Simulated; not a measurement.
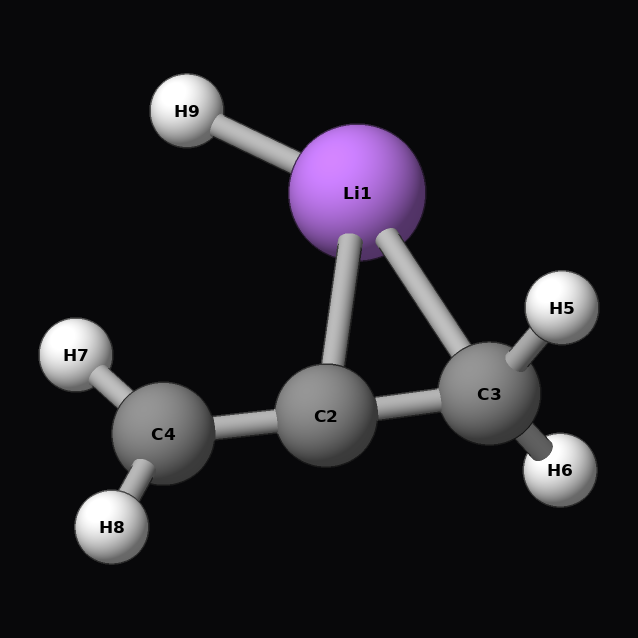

The questions are on Mulliken charges. The geometry was computed by an optimisation with PBE-D4/def2-SVP. No frequency run is at hand to confirm it as a minimum. Properties computed with RKS PBE-D4/def2-SVP.

List the Mulliken charges.

```tsv
atom	value (e)
Li1	0.22
C2	0.09
C3	−0.29
C4	−0.15
H5	0.11
H6	0.11
H7	0.13
H8	0.09
H9	−0.30
```

Mulliken values depend strongly on the basis set and can even reverse the polarity of a bond.

Timing: the run behind this (9 atoms in its input) needed 27 s of wall time on 2 threads of Arm Neoverse V1. The host was shared, and the program was a development build.
